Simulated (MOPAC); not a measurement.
# PM6-D3H4X run of C3H5ClO (SMILES CC1OC1Cl)

Aim: the energy difference between two shapes of C3H5ClO at PM6-D3H4X, from 2 runs. 

The calculation is run with MOPAC 23.2.5.

5 further runs of the same task are left out: 1 that didn't finish, 4 set aside as unsound or not needed.

**1. Starting point**

C3H5ClO: 10 atoms, total charge 0, spin state singlet. As SMILES, `CC1OC1Cl`. The coordinates come from a GFN2-xTB relaxation.

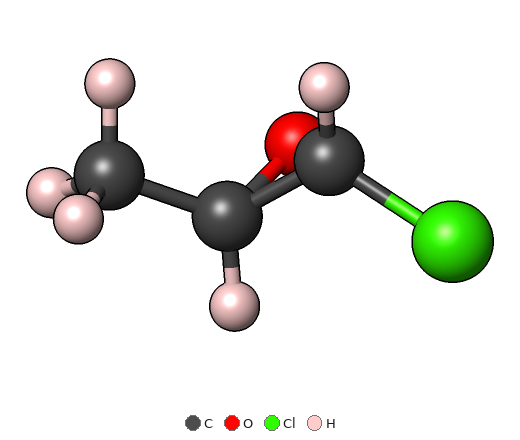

Viewed from a chosen angle; carbon dark grey, oxygen red, chlorine green, hydrogen pink.

**2. The response to a field at PM6-D3H4X**

run.mop reads:

```
pm6-d3h4x static 1scf aux(precision=6) threads=1
PM6-D3H4X polarizability

C     0.000000  0    0.000000  0    0.000000  0   0   0   0
C     1.504832  1    0.000000  0    0.000000  0   1   0   0
O     1.410128  1  118.176000  1    0.000000  0   2   1   0
C     1.374105  1   63.428990  1  111.388030  1   3   2   1
Cl    1.758513  1  117.280810  1  110.030760  1   4   3   2
H     1.087480  1  109.887690  1   83.032340  1   1   2   3
H     1.086775  1  108.649990  1  120.847390  1   1   6   2
H     1.087278  1  109.355090  1 -118.704550  1   1   7   6
H     1.087196  1  113.928620  1 -107.498910  1   2   3   4
H     1.083588  1  117.305580  1 -112.977780  1   4   3   2
```

Command:

```
$ mopac run.mop
```

run.out:

```text
MOPAC v23.2.5
PM6-D3H4X CALCULATION RESULTS
[...]
           Empirical Formula: C3 H5 O Cl  =    10 atoms
      MOLECULAR POINT GROUP   :   C1
[...]
     SCF FIELD WAS ACHIEVED
[...]
          FINAL HEAT OF FORMATION =        -13.37924 KCAL/MOL =     -55.97872 KJ/MOL
          COSMO AREA              =        118.96 SQUARE ANGSTROMS
          COSMO VOLUME            =        105.36 CUBIC ANGSTROMS
          IONIZATION POTENTIAL    =         10.803205 EV
          HOMO LUMO ENERGIES (EV) =        -10.803  0.387
          NO. OF FILLED LEVELS    =         15
          MOLECULAR WEIGHT        =         92.5249         POINT GROUP:  C1
[...]
              NET ATOMIC CHARGES AND DIPOLE CONTRIBUTIONS
  ATOM NO.   TYPE          CHARGE      No. of ELECS.   s-Pop       p-Pop       d-Pop
    1          C          -0.499765        4.4998     1.08390     3.41587
    2          C           0.068793        3.9312     1.08664     2.84457
    3          O          -0.349835        6.3498     1.87900     4.47084
    4          C           0.053280        3.9467     1.10720     2.83952
    5         Cl          -0.135869        7.1359     1.99103     5.13812     0.00673
    6          H           0.177750        0.8223     0.82225
    7          H           0.173456        0.8265     0.82654
    8          H           0.172838        0.8272     0.82716
    9          H           0.160319        0.8397     0.83968
   10          H           0.179033        0.8210     0.82097
 DIPOLE           X         Y         Z       TOTAL
 POINT-CHG.    -2.942    -1.649     0.553     3.418
 HYBRID         0.331     0.530    -0.285     0.687
 SUM           -2.611    -1.119     0.268     2.853
[...]
          CARTESIAN COORDINATES
    NO.       ATOM         X         Y         Z
     1         C       -2.4182   -0.5820    0.0964
     2         C       -1.0686   -0.1493   -0.4094
     3         O       -0.6124    1.1409   -0.0693
     4         C        0.0564    0.0831    0.4981
     5        Cl        1.6977   -0.2225   -0.0541
     6         H       -3.1981   -0.2044   -0.5607
     7         H       -2.5892   -0.1943    1.0972
     8         H       -2.4708   -1.6678    0.1167
     9         H       -0.8251   -0.4495   -1.4256
    10         H       -0.0328   -0.0437    1.5705
[...]
 * JOB ENDED NORMALLY *
[...]
```

Run time: 0.12 s. Hardware: 1 thread of Arm Neoverse N1, shared host.

**3. The distorted shape, same level**

c3h5clo.mop reads:

```
1SCF CHARGE=0 STATIC PM6-D3H4X AUX(PRECISION=9) THREADS=1
polarizability of C3H5ClO

C     0.000000  0    0.000000  0    0.000000  0   0   0   0
C     1.417949  1    0.000000  0    0.000000  0   1   0   0
O     1.395907  1  127.265870  1    0.000000  0   2   1   0
C     1.417308  1   63.111580  1  112.847420  1   3   2   1
Cl    1.785556  1  119.470220  1  118.102710  1   4   3   2
H     1.151514  1  103.638150  1   77.616960  1   1   2   3
H     1.096504  1  105.548400  1  110.538130  1   1   6   2
H     0.994782  1  110.001520  1 -121.039750  1   1   7   6
H     1.147925  1  109.619770  1 -102.307970  1   2   3   4
H     1.102388  1  115.829070  1 -106.682570  1   4   3   2
```

Command:

```
$ mopac c3h5clo.mop
```

c3h5clo.out:

```text
MOPAC v23.2.5
PM6-D3H4X CALCULATION RESULTS
[...]
           Empirical Formula: C3 H5 O Cl  =    10 atoms
      MOLECULAR POINT GROUP   :   C1
[...]
     SCF FIELD WAS ACHIEVED
[...]
          FINAL HEAT OF FORMATION =         -1.76138 KCAL/MOL =      -7.36962 KJ/MOL
          COSMO AREA              =        119.55 SQUARE ANGSTROMS
          COSMO VOLUME            =        105.76 CUBIC ANGSTROMS
          IONIZATION POTENTIAL    =         10.717192 EV
          HOMO LUMO ENERGIES (EV) =        -10.717  0.263
          NO. OF FILLED LEVELS    =         15
          MOLECULAR WEIGHT        =         92.5249         POINT GROUP:  C1
[...]
              NET ATOMIC CHARGES AND DIPOLE CONTRIBUTIONS
  ATOM NO.   TYPE          CHARGE      No. of ELECS.   s-Pop       p-Pop       d-Pop
    1          C          -0.524354        4.5244     1.06572     3.45863
    2          C           0.077541        3.9225     1.06656     2.85590
    3          O          -0.355902        6.3559     1.88770     4.46820
    4          C           0.037822        3.9622     1.11746     2.84472
    5         Cl          -0.125282        7.1253     1.99139     5.12773     0.00617
    6          H           0.196857        0.8031     0.80314
    7          H           0.180688        0.8193     0.81931
    8          H           0.176525        0.8235     0.82347
    9          H           0.159518        0.8405     0.84048
   10          H           0.176587        0.8234     0.82341
 DIPOLE           X         Y         Z       TOTAL
 POINT-CHG.    -3.177    -1.237     0.226     3.417
 HYBRID         0.403     0.551    -0.231     0.721
 SUM           -2.774    -0.686    -0.005     2.857
[...]
          CARTESIAN COORDINATES
    NO.       ATOM         X         Y         Z
     1         C       -2.3849   -0.6621    0.0683
     2         C       -1.1653   -0.0824   -0.3644
     3         O       -0.6573    1.1719   -0.0221
     4         C        0.0521    0.0412    0.4544
     5        Cl        1.7416   -0.2175   -0.0619
     6         H       -3.1800   -0.1345   -0.5763
     7         H       -2.5385   -0.2892    1.0880
     8         H       -2.4854   -1.6516    0.0491
     9         H       -0.8879   -0.3271   -1.4511
    10         H       -0.0495   -0.1706    1.5315
[...]
 * JOB ENDED NORMALLY *
[...]
```

Wall time 0.12 s (1 thread of Arm Neoverse N1, shared host).

**4. Results**

At PM6-D3H4X:

```
                              quantity           value
            first shape: dipole moment          2.85 D
              first shape: HOMO energy       -10.80 eV
              first shape: LUMO energy         0.39 eV
            first shape: HOMO–LUMO gap        11.19 eV
        first shape: heat of formation  -13.4 kcal/mol
        distorted shape: dipole moment          2.86 D
          distorted shape: HOMO energy       -10.72 eV
          distorted shape: LUMO energy         0.26 eV
        distorted shape: HOMO–LUMO gap        10.98 eV
    distorted shape: heat of formation   -1.8 kcal/mol
energy change with the atoms displaced        0.504 eV
```

In words: With the atoms displaced the energy rises by 0.50 eV (11.6 kcal/mol). The first shape isn't relaxed at this level, so the change isn't measured from a minimum.
